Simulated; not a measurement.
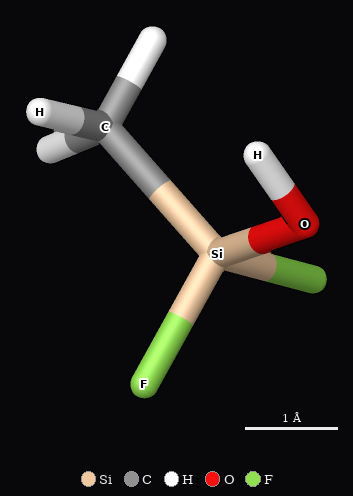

*The starting structure (stick view, seen at a tilt).*

Bond lengths as drawn: C–H 1.10 Å, C–Si 1.90 Å, F–Si 1.65 Å, H–O 1.03 Å and O–Si 1.73 Å.

# Molecular dynamics, with input and output: CH4F2OSi (part 1 of 3)

The run: molecular dynamics of CH4F2OSi. Method and program: RKS PBE-D4/STO-3G.

It belongs to a series of runs on one base structure; here: dynamics from the start.

### Input file
```yaml
crystal:
  periodic: [false, false, false]
  atoms:
    - { symbol: Si, position_ang: [-0.065457, -0.074094, -0.061692] }
    - { symbol: C, position_ang: [0.049921, -0.066049, 1.830646] }
    - { symbol: H, position_ang: [-0.952459, -0.03838, 2.289459] }
    - { symbol: H, position_ang: [0.562539, -0.967437, 2.206656] }
    - { symbol: H, position_ang: [0.607143, 0.814251, 2.192411] }
    - { symbol: O, position_ang: [1.473988, -0.100587, -0.840653] }
    - { symbol: H, position_ang: [2.109336, -0.416773, -0.09008] }
    - { symbol: F, position_ang: [-0.842097, 1.254272, -0.644087] }
    - { symbol: F, position_ang: [-0.955916, -1.357302, -0.585659] }
basis:
  gaussian: { orbitals: STO-3G }
hamiltonian:
  xc: pbe
  dispersion: d4
md:
  timestep: 0.5
  n_steps: 250
  ensemble: nve
  temperature: 200.0
  initial_velocities: maxwell_boltzmann
  seed: 94744
  masses: [{ species: H, mass: 3.016 }]
```

Machine: 1 thread of AMD EPYC (Zen 5), 32 GiB of memory available, shared host.

Launched with:
```bash
dft run input.yaml --threads 1 --pin off --max-ram 2048MiB --backend cpu --events-out ev --progress --plain --runs-dir out
```

### The program's output
```
Engine: dft, x86_64-unknown-linux-gnu
Functional definition: PBE
  parameter kappa = 0.804
  parameter beta = 0.06672455060314922
  exchange = pbe_x(kappa = kappa, mu = beta*pi^2/3)
  correlation = pbe_c(beta = beta)
472 factors; integrals over basis functions are off by at most 1.0e-5 eV
mean field evaluation 1: about -16234.1079 eV, gradient 3.0e1 eV
mean field evaluation 2: about -16230.3600 eV, gradient 4.7e1 eV
mean field evaluation 4: about -16237.3517 eV, gradient 2.0e0 eV
mean field evaluation 8: about -16237.2999 eV, gradient 3.7e-2 eV
mean field -16237.29994913 eV, -596.7097670934 hartree, gradient 3.8e-5 eV, S^2 0.000000; 0 other end points of the search recorded, 0 dependent functions left out
the calculation of the forces begins
reference -16237.29996796 eV, -596.7097677853 hartree; 25, 25 occupied and 8, 8 virtual orbitals, 472 factors
md step     0: t =     0.00 fs  T =   200.0 K  F+E_penalty+E_count = -16237.46358665 eV  E_kin = 0.180964 eV  conserved = -16237.28262266 eV  (22 SCF iters)
these checks for a lower state are left out or cut short: starts, cluster_reference, orbital_swaps, neighbouring_geometries, increment
472 factors; integrals over basis functions are off by at most 9.9e-6 eV
mean field evaluation 16: about -16237.3621 eV, gradient 1.4e-3 eV
mean field -16237.29762479 eV, -596.7096816754 hartree, gradient 1.3e-5 eV, S^2 0.000000; 0 other end points of the search recorded, 0 dependent functions left out
the calculation of the forces begins
reference -16237.29764365 eV, -596.7096823684 hartree; 25, 25 occupied and 8, 8 virtual orbitals, 472 factors
md step     1: t =     0.50 fs  T =   197.4 K  F+E_penalty+E_count = -16237.46117767 eV  E_kin = 0.178568 eV  conserved = -16237.28260982 eV  (27 SCF iters)
[... from here on the SCF iterations and repeated set-up lines of each step are left out, up to the last step ...]
md step     2: t =     1.00 fs  T =   189.7 K  F+E_penalty+E_count = -16237.45422525 eV  E_kin = 0.171669 eV  conserved = -16237.28255585 eV  (27 SCF iters)
md step     3: t =     1.50 fs  T =   178.1 K  F+E_penalty+E_count = -16237.44360790 eV  E_kin = 0.161141 eV  conserved = -16237.28246675 eV  (21 SCF iters)
md step     4: t =     2.00 fs  T =   164.0 K  F+E_penalty+E_count = -16237.43074622 eV  E_kin = 0.148389 eV  conserved = -16237.28235723 eV  (21 SCF iters)
md step     5: t =     2.50 fs  T =   149.3 K  F+E_penalty+E_count = -16237.41736874 eV  E_kin = 0.135120 eV  conserved = -16237.28224882 eV  (21 SCF iters)
md step     6: t =     3.00 fs  T =   136.0 K  F+E_penalty+E_count = -16237.40517649 eV  E_kin = 0.123012 eV  conserved = -16237.28216477 eV  (21 SCF iters)
md step     7: t =     3.50 fs  T =   125.3 K  F+E_penalty+E_count = -16237.39548458 eV  E_kin = 0.113361 eV  conserved = -16237.28212333 eV  (21 SCF iters)
md step     8: t =     4.00 fs  T =   118.0 K  F+E_penalty+E_count = -16237.38894192 eV  E_kin = 0.106810 eV  conserved = -16237.28213205 eV  (21 SCF iters)
md step     9: t =     4.50 fs  T =   114.1 K  F+E_penalty+E_count = -16237.38541628 eV  E_kin = 0.103231 eV  conserved = -16237.28218513 eV  (21 SCF iters)
md step    10: t =     5.00 fs  T =   112.5 K  F+E_penalty+E_count = -16237.38408135 eV  E_kin = 0.101815 eV  conserved = -16237.28226604 eV  (21 SCF iters)
md step    11: t =     5.50 fs  T =   112.0 K  F+E_penalty+E_count = -16237.38367211 eV  E_kin = 0.101320 eV  conserved = -16237.28235205 eV  (21 SCF iters)
md step    12: t =     6.00 fs  T =   111.0 K  F+E_penalty+E_count = -16237.38282823 eV  E_kin = 0.100406 eV  conserved = -16237.28242246 eV  (21 SCF iters)
md step    13: t =     6.50 fs  T =   108.3 K  F+E_penalty+E_count = -16237.38041916 eV  E_kin = 0.097956 eV  conserved = -16237.28246270 eV  (20 SCF iters)
md step    14: t =     7.00 fs  T =   103.1 K  F+E_penalty+E_count = -16237.37577588 eV  E_kin = 0.093309 eV  conserved = -16237.28246685 eV  (20 SCF iters)
md step    15: t =     7.50 fs  T =    95.4 K  F+E_penalty+E_count = -16237.36879079 eV  E_kin = 0.086354 eV  conserved = -16237.28243710 eV  (20 SCF iters)
md step    16: t =     8.00 fs  T =    85.7 K  F+E_penalty+E_count = -16237.35989189 eV  E_kin = 0.077511 eV  conserved = -16237.28238131 eV  (20 SCF iters)
md step    17: t =     8.50 fs  T =    74.7 K  F+E_penalty+E_count = -16237.34992475 eV  E_kin = 0.067614 eV  conserved = -16237.28231055 eV  (20 SCF iters)
md step    18: t =     9.00 fs  T =    63.8 K  F+E_penalty+E_count = -16237.33998375 eV  E_kin = 0.057748 eV  conserved = -16237.28223615 eV  (21 SCF iters)
md step    19: t =     9.50 fs  T =    54.2 K  F+E_penalty+E_count = -16237.33123206 eV  E_kin = 0.049064 eV  conserved = -16237.28216844 eV  (20 SCF iters)
md step    20: t =    10.00 fs  T =    47.1 K  F+E_penalty+E_count = -16237.32473630 eV  E_kin = 0.042621 eV  conserved = -16237.28211569 eV  (23 SCF iters)
md step    21: t =    10.50 fs  T =    43.4 K  F+E_penalty+E_count = -16237.32133170 eV  E_kin = 0.039248 eV  conserved = -16237.28208382 eV  (20 SCF iters)
md step    22: t =    11.00 fs  T =    43.6 K  F+E_penalty+E_count = -16237.32152454 eV  E_kin = 0.039448 eV  conserved = -16237.28207634 eV  (20 SCF iters)
md step    23: t =    11.50 fs  T =    47.9 K  F+E_penalty+E_count = -16237.32543354 eV  E_kin = 0.043339 eV  conserved = -16237.28209445 eV  (20 SCF iters)
md step    24: t =    12.00 fs  T =    56.0 K  F+E_penalty+E_count = -16237.33276994 eV  E_kin = 0.050633 eV  conserved = -16237.28213703 eV  (20 SCF iters)
md step    25: t =    12.50 fs  T =    67.0 K  F+E_penalty+E_count = -16237.34285643 eV  E_kin = 0.060656 eV  conserved = -16237.28220054 eV  (20 SCF iters)
md step    26: t =    13.00 fs  T =    80.0 K  F+E_penalty+E_count = -16237.35468606 eV  E_kin = 0.072407 eV  conserved = -16237.28227902 eV  (20 SCF iters)
md step    27: t =    13.50 fs  T =    93.6 K  F+E_penalty+E_count = -16237.36702175 eV  E_kin = 0.084658 eV  conserved = -16237.28236389 eV  (21 SCF iters)
md step    28: t =    14.00 fs  T =   106.2 K  F+E_penalty+E_count = -16237.37853582 eV  E_kin = 0.096092 eV  conserved = -16237.28244431 eV  (21 SCF iters)
md step    29: t =    14.50 fs  T =   116.6 K  F+E_penalty+E_count = -16237.38798290 eV  E_kin = 0.105475 eV  conserved = -16237.28250828 eV  (21 SCF iters)
md step    30: t =    15.00 fs  T =   123.6 K  F+E_penalty+E_count = -16237.39438987 eV  E_kin = 0.111846 eV  conserved = -16237.28254415 eV  (21 SCF iters)
md step    31: t =    15.50 fs  T =   126.8 K  F+E_penalty+E_count = -16237.39723536 eV  E_kin = 0.114692 eV  conserved = -16237.28254333 eV  (21 SCF iters)
md step    32: t =    16.00 fs  T =   126.1 K  F+E_penalty+E_count = -16237.39657907 eV  E_kin = 0.114076 eV  conserved = -16237.28250300 eV  (21 SCF iters)
md step    33: t =    16.50 fs  T =   122.3 K  F+E_penalty+E_count = -16237.39309729 eV  E_kin = 0.110669 eV  conserved = -16237.28242863 eV  (21 SCF iters)
md step    34: t =    17.00 fs  T =   116.8 K  F+E_penalty+E_count = -16237.38798984 eV  E_kin = 0.105655 eV  conserved = -16237.28233451 eV  (21 SCF iters)
md step    35: t =    17.50 fs  T =   111.1 K  F+E_penalty+E_count = -16237.38275208 eV  E_kin = 0.100511 eV  conserved = -16237.28224136 eV  (21 SCF iters)
md step    36: t =    18.00 fs  T =   106.8 K  F+E_penalty+E_count = -16237.37884921 eV  E_kin = 0.096677 eV  conserved = -16237.28217214 eV  (21 SCF iters)
md step    37: t =    18.50 fs  T =   105.2 K  F+E_penalty+E_count = -16237.37736808 eV  E_kin = 0.095224 eV  conserved = -16237.28214404 eV  (19 SCF iters)
md step    38: t =    19.00 fs  T =   106.7 K  F+E_penalty+E_count = -16237.37875110 eV  E_kin = 0.096587 eV  conserved = -16237.28216378 eV  (21 SCF iters)
md step    39: t =    19.50 fs  T =   111.0 K  F+E_penalty+E_count = -16237.38269297 eV  E_kin = 0.100468 eV  conserved = -16237.28222528 eV  (21 SCF iters)
md step    40: t =    20.00 fs  T =   117.1 K  F+E_penalty+E_count = -16237.38823301 eV  E_kin = 0.105921 eV  conserved = -16237.28231196 eV  (21 SCF iters)
md step    41: t =    20.50 fs  T =   123.3 K  F+E_penalty+E_count = -16237.39400950 eV  E_kin = 0.111607 eV  conserved = -16237.28240223 eV  (21 SCF iters)
md step    42: t =    21.00 fs  T =   128.3 K  F+E_penalty+E_count = -16237.39859234 eV  E_kin = 0.116116 eV  conserved = -16237.28247597 eV  (21 SCF iters)
md step    43: t =    21.50 fs  T =   130.7 K  F+E_penalty+E_count = -16237.40079734 eV  E_kin = 0.118278 eV  conserved = -16237.28251924 eV  (23 SCF iters)
md step    44: t =    22.00 fs  T =   129.7 K  F+E_penalty+E_count = -16237.39990806 eV  E_kin = 0.117382 eV  conserved = -16237.28252636 eV  (21 SCF iters)
md step    45: t =    22.50 fs  T =   125.2 K  F+E_penalty+E_count = -16237.39577191 eV  E_kin = 0.113273 eV  conserved = -16237.28249929 eV  (22 SCF iters)
md step    46: t =    23.00 fs  T =   117.5 K  F+E_penalty+E_count = -16237.38877737 eV  E_kin = 0.106332 eV  conserved = -16237.28244543 eV  (21 SCF iters)
md step    47: t =    23.50 fs  T =   107.6 K  F+E_penalty+E_count = -16237.37974384 eV  E_kin = 0.097369 eV  conserved = -16237.28237496 eV  (21 SCF iters)
md step    48: t =    24.00 fs  T =    96.7 K  F+E_penalty+E_count = -16237.36976409 eV  E_kin = 0.087465 eV  conserved = -16237.28229883 eV  (21 SCF iters)
md step    49: t =    24.50 fs  T =    86.0 K  F+E_penalty+E_count = -16237.36003326 eV  E_kin = 0.077806 eV  conserved = -16237.28222684 eV  (21 SCF iters)
md step    50: t =    25.00 fs  T =    76.8 K  F+E_penalty+E_count = -16237.35169046 eV  E_kin = 0.069523 eV  conserved = -16237.28216703 eV  (21 SCF iters)
md step    51: t =    25.50 fs  T =    70.2 K  F+E_penalty+E_count = -16237.34568623 eV  E_kin = 0.063561 eV  conserved = -16237.28212548 eV  (21 SCF iters)
md step    52: t =    26.00 fs  T =    66.9 K  F+E_penalty+E_count = -16237.34268229 eV  E_kin = 0.060576 eV  conserved = -16237.28210631 eV  (21 SCF iters)
md step    53: t =    26.50 fs  T =    67.3 K  F+E_penalty+E_count = -16237.34298512 eV  E_kin = 0.060874 eV  conserved = -16237.28211135 eV  (21 SCF iters)
md step    54: t =    27.00 fs  T =    71.1 K  F+E_penalty+E_count = -16237.34651440 eV  E_kin = 0.064374 eV  conserved = -16237.28214036 eV  (21 SCF iters)
md step    55: t =    27.50 fs  T =    78.0 K  F+E_penalty+E_count = -16237.35280673 eV  E_kin = 0.070616 eV  conserved = -16237.28219110 eV  (22 SCF iters)
md step    56: t =    28.00 fs  T =    87.1 K  F+E_penalty+E_count = -16237.36105499 eV  E_kin = 0.078796 eV  conserved = -16237.28225888 eV  (21 SCF iters)
md step    57: t =    28.50 fs  T =    97.1 K  F+E_penalty+E_count = -16237.37018682 eV  E_kin = 0.087850 eV  conserved = -16237.28233662 eV  (21 SCF iters)
md step    58: t =    29.00 fs  T =   106.7 K  F+E_penalty+E_count = -16237.37898148 eV  E_kin = 0.096567 eV  conserved = -16237.28241484 eV  (21 SCF iters)
md step    59: t =    29.50 fs  T =   114.7 K  F+E_penalty+E_count = -16237.38622279 eV  E_kin = 0.103740 eV  conserved = -16237.28248240 eV  (22 SCF iters)
md step    60: t =    30.00 fs  T =   119.7 K  F+E_penalty+E_count = -16237.39087685 eV  E_kin = 0.108349 eV  conserved = -16237.28252768 eV  (21 SCF iters)
md step    61: t =    30.50 fs  T =   121.3 K  F+E_penalty+E_count = -16237.39227358 eV  E_kin = 0.109733 eV  conserved = -16237.28254065 eV  (22 SCF iters)
md step    62: t =    31.00 fs  T =   119.1 K  F+E_penalty+E_count = -16237.39025929 eV  E_kin = 0.107744 eV  conserved = -16237.28251563 eV  (20 SCF iters)
md step    63: t =    31.50 fs  T =   113.6 K  F+E_penalty+E_count = -16237.38527872 eV  E_kin = 0.102825 eV  conserved = -16237.28245387 eV  (20 SCF iters)
md step    64: t =    32.00 fs  T =   106.1 K  F+E_penalty+E_count = -16237.37834687 eV  E_kin = 0.095982 eV  conserved = -16237.28236519 eV  (20 SCF iters)
md step    65: t =    32.50 fs  T =    97.9 K  F+E_penalty+E_count = -16237.37088857 eV  E_kin = 0.088621 eV  conserved = -16237.28226735 eV  (23 SCF iters)
md step    66: t =    33.00 fs  T =    90.9 K  F+E_penalty+E_count = -16237.36445771 eV  E_kin = 0.082275 eV  conserved = -16237.28218245 eV  (20 SCF iters)
md step    67: t =    33.50 fs  T =    86.5 K  F+E_penalty+E_count = -16237.36039261 eV  E_kin = 0.078261 eV  conserved = -16237.28213133 eV  (20 SCF iters)
md step    68: t =    34.00 fs  T =    85.5 K  F+E_penalty+E_count = -16237.35949650 eV  E_kin = 0.077370 eV  conserved = -16237.28212679 eV  (20 SCF iters)
md step    69: t =    34.50 fs  T =    88.1 K  F+E_penalty+E_count = -16237.36184025 eV  E_kin = 0.079671 eV  conserved = -16237.28216968 eV  (20 SCF iters)
md step    70: t =    35.00 fs  T =    93.4 K  F+E_penalty+E_count = -16237.36674934 eV  E_kin = 0.084501 eV  conserved = -16237.28224860 eV  (20 SCF iters)
md step    71: t =    35.50 fs  T =   100.2 K  F+E_penalty+E_count = -16237.37297868 eV  E_kin = 0.090635 eV  conserved = -16237.28234383 eV  (20 SCF iters)
md step    72: t =    36.00 fs  T =   106.7 K  F+E_penalty+E_count = -16237.37901714 eV  E_kin = 0.096584 eV  conserved = -16237.28243341 eV  (20 SCF iters)
md step    73: t =    36.50 fs  T =   111.5 K  F+E_penalty+E_count = -16237.38342886 eV  E_kin = 0.100930 eV  conserved = -16237.28249927 eV  (20 SCF iters)
md step    74: t =    37.00 fs  T =   113.4 K  F+E_penalty+E_count = -16237.38514033 eV  E_kin = 0.102610 eV  conserved = -16237.28253028 eV  (19 SCF iters)
md step    75: t =    37.50 fs  T =   111.7 K  F+E_penalty+E_count = -16237.38361712 eV  E_kin = 0.101093 eV  conserved = -16237.28252405 eV  (19 SCF iters)
md step    76: t =    38.00 fs  T =   106.6 K  F+E_penalty+E_count = -16237.37891139 eV  E_kin = 0.096426 eV  conserved = -16237.28248494 eV  (19 SCF iters)
md step    77: t =    38.50 fs  T =    98.6 K  F+E_penalty+E_count = -16237.37160097 eV  E_kin = 0.089179 eV  conserved = -16237.28242176 eV  (19 SCF iters)
md step    78: t =    39.00 fs  T =    88.8 K  F+E_penalty+E_count = -16237.36265527 eV  E_kin = 0.080310 eV  conserved = -16237.28234531 eV  (20 SCF iters)
md step    79: t =    39.50 fs  T =    78.5 K  F+E_penalty+E_count = -16237.35326679 eV  E_kin = 0.071000 eV  conserved = -16237.28226643 eV  (20 SCF iters)
md step    80: t =    40.00 fs  T =    69.1 K  F+E_penalty+E_count = -16237.34467890 eV  E_kin = 0.062484 eV  conserved = -16237.28219454 eV  (20 SCF iters)
md step    81: t =    40.50 fs  T =    61.8 K  F+E_penalty+E_count = -16237.33803125 eV  E_kin = 0.055894 eV  conserved = -16237.28213752 eV  (21 SCF iters)
md step    82: t =    41.00 fs  T =    57.6 K  F+E_penalty+E_count = -16237.33423188 eV  E_kin = 0.052131 eV  conserved = -16237.28210104 eV  (21 SCF iters)
md step    83: t =    41.50 fs  T =    57.2 K  F+E_penalty+E_count = -16237.33386251 eV  E_kin = 0.051774 eV  conserved = -16237.28208873 eV  (21 SCF iters)
md step    84: t =    42.00 fs  T =    60.8 K  F+E_penalty+E_count = -16237.33711765 eV  E_kin = 0.055015 eV  conserved = -16237.28210234 eV  (21 SCF iters)
md step    85: t =    42.50 fs  T =    68.1 K  F+E_penalty+E_count = -16237.34377873 eV  E_kin = 0.061638 eV  conserved = -16237.28214114 eV  (21 SCF iters)
md step    86: t =    43.00 fs  T =    78.5 K  F+E_penalty+E_count = -16237.35322651 eV  E_kin = 0.071024 eV  conserved = -16237.28220201 eV  (21 SCF iters)
md step    87: t =    43.50 fs  T =    90.9 K  F+E_penalty+E_count = -16237.36449420 eV  E_kin = 0.082215 eV  conserved = -16237.28227912 eV  (22 SCF iters)
md step    88: t =    44.00 fs  T =   103.9 K  F+E_penalty+E_count = -16237.37636460 eV  E_kin = 0.094001 eV  conserved = -16237.28236382 eV  (23 SCF iters)
md step    89: t =    44.50 fs  T =   116.1 K  F+E_penalty+E_count = -16237.38751136 eV  E_kin = 0.105066 eV  conserved = -16237.28244486 eV  (21 SCF iters)
md step    90: t =    45.00 fs  T =   126.2 K  F+E_penalty+E_count = -16237.39667887 eV  E_kin = 0.114169 eV  conserved = -16237.28250967 eV  (21 SCF iters)
md step    91: t =    45.50 fs  T =   133.0 K  F+E_penalty+E_count = -16237.40288268 eV  E_kin = 0.120337 eV  conserved = -16237.28254575 eV  (21 SCF iters)
md step    92: t =    46.00 fs  T =   136.0 K  F+E_penalty+E_count = -16237.40560170 eV  E_kin = 0.123058 eV  conserved = -16237.28254375 eV  (21 SCF iters)
md step    93: t =    46.50 fs  T =   135.3 K  F+E_penalty+E_count = -16237.40491793 eV  E_kin = 0.122417 eV  conserved = -16237.28250064 eV  (21 SCF iters)
md step    94: t =    47.00 fs  T =   131.7 K  F+E_penalty+E_count = -16237.40155515 eV  E_kin = 0.119133 eV  conserved = -16237.28242233 eV  (21 SCF iters)
md step    95: t =    47.50 fs  T =   126.5 K  F+E_penalty+E_count = -16237.39677824 eV  E_kin = 0.114454 eV  conserved = -16237.28232424 eV  (21 SCF iters)
md step    96: t =    48.00 fs  T =   121.5 K  F+E_penalty+E_count = -16237.39214609 eV  E_kin = 0.109917 eV  conserved = -16237.28222926 eV  (21 SCF iters)
md step    97: t =    48.50 fs  T =   118.3 K  F+E_penalty+E_count = -16237.38915714 eV  E_kin = 0.106996 eV  conserved = -16237.28216138 eV  (20 SCF iters)
md step    98: t =    49.00 fs  T =   118.0 K  F+E_penalty+E_count = -16237.38887780 eV  E_kin = 0.106739 eV  conserved = -16237.28213876 eV  (21 SCF iters)
md step    99: t =    49.50 fs  T =   121.0 K  F+E_penalty+E_count = -16237.39166344 eV  E_kin = 0.109496 eV  conserved = -16237.28216755 eV  (20 SCF iters)
md step   100: t =    50.00 fs  T =   126.9 K  F+E_penalty+E_count = -16237.39706383 eV  E_kin = 0.114824 eV  conserved = -16237.28223988 eV  (21 SCF iters)
md step   101: t =    50.50 fs  T =   134.4 K  F+E_penalty+E_count = -16237.40394361 eV  E_kin = 0.121607 eV  conserved = -16237.28233652 eV  (21 SCF iters)
md step   102: t =    51.00 fs  T =   141.8 K  F+E_penalty+E_count = -16237.41077481 eV  E_kin = 0.128341 eV  conserved = -16237.28243378 eV  (21 SCF iters)
md step   103: t =    51.50 fs  T =   147.5 K  F+E_penalty+E_count = -16237.41600327 eV  E_kin = 0.133493 eV  conserved = -16237.28251037 eV  (21 SCF iters)
md step   104: t =    52.00 fs  T =   150.1 K  F+E_penalty+E_count = -16237.41838250 eV  E_kin = 0.135830 eV  conserved = -16237.28255242 eV  (21 SCF iters)
md step   105: t =    52.50 fs  T =   148.8 K  F+E_penalty+E_count = -16237.41719671 eV  E_kin = 0.134641 eV  conserved = -16237.28255525 eV  (21 SCF iters)
md step   106: t =    53.00 fs  T =   143.5 K  F+E_penalty+E_count = -16237.41234365 eV  E_kin = 0.129821 eV  conserved = -16237.28252219 eV  (21 SCF iters)
md step   107: t =    53.50 fs  T =   134.6 K  F+E_penalty+E_count = -16237.40429165 eV  E_kin = 0.121830 eV  conserved = -16237.28246190 eV  (21 SCF iters)
md step   108: t =    54.00 fs  T =   123.3 K  F+E_penalty+E_count = -16237.39394977 eV  E_kin = 0.111564 eV  conserved = -16237.28238556 eV  (21 SCF iters)
md step   109: t =    54.50 fs  T =   110.7 K  F+E_penalty+E_count = -16237.38249539 eV  E_kin = 0.100191 eV  conserved = -16237.28230443 eV  (21 SCF iters)
md step   110: t =    55.00 fs  T =    98.3 K  F+E_penalty+E_count = -16237.37119585 eV  E_kin = 0.088967 eV  conserved = -16237.28222849 eV  (23 SCF iters)
md step   111: t =    55.50 fs  T =    87.4 K  F+E_penalty+E_count = -16237.36124747 eV  E_kin = 0.079082 eV  conserved = -16237.28216575 eV  (21 SCF iters)
md step   112: t =    56.00 fs  T =    79.0 K  F+E_penalty+E_count = -16237.35364400 eV  E_kin = 0.071522 eV  conserved = -16237.28212213 eV  (21 SCF iters)
md step   113: t =    56.50 fs  T =    74.0 K  F+E_penalty+E_count = -16237.34907827 eV  E_kin = 0.066977 eV  conserved = -16237.28210147 eV  (21 SCF iters)
md step   114: t =    57.00 fs  T =    72.7 K  F+E_penalty+E_count = -16237.34787833 eV  E_kin = 0.065773 eV  conserved = -16237.28210553 eV  (21 SCF iters)
md step   115: t =    57.50 fs  T =    75.0 K  F+E_penalty+E_count = -16237.34997820 eV  E_kin = 0.067844 eV  conserved = -16237.28213387 eV  (21 SCF iters)
md step   116: t =    58.00 fs  T =    80.4 K  F+E_penalty+E_count = -16237.35492570 eV  E_kin = 0.072742 eV  conserved = -16237.28218369 eV  (21 SCF iters)
md step   117: t =    58.50 fs  T =    88.1 K  F+E_penalty+E_count = -16237.36193006 eV  E_kin = 0.079681 eV  conserved = -16237.28224945 eV  (20 SCF iters)
md step   118: t =    59.00 fs  T =    96.8 K  F+E_penalty+E_count = -16237.36995268 eV  E_kin = 0.087630 eV  conserved = -16237.28232299 eV  (21 SCF iters)
md step   119: t =    59.50 fs  T =   105.5 K  F+E_penalty+E_count = -16237.37784023 eV  E_kin = 0.095446 eV  conserved = -16237.28239388 eV  (21 SCF iters)
md step   120: t =    60.00 fs  T =   112.8 K  F+E_penalty+E_count = -16237.38449254 eV  E_kin = 0.102042 eV  conserved = -16237.28245009 eV  (21 SCF iters)
```

Time and hardware: the PBE-D4/STO-3G dynamics run behind this (9 atoms in its input) took 2.5 min of wall time on one thread of AMD EPYC 9R45 (Zen 5). The machine was shared, and the program was a development build.
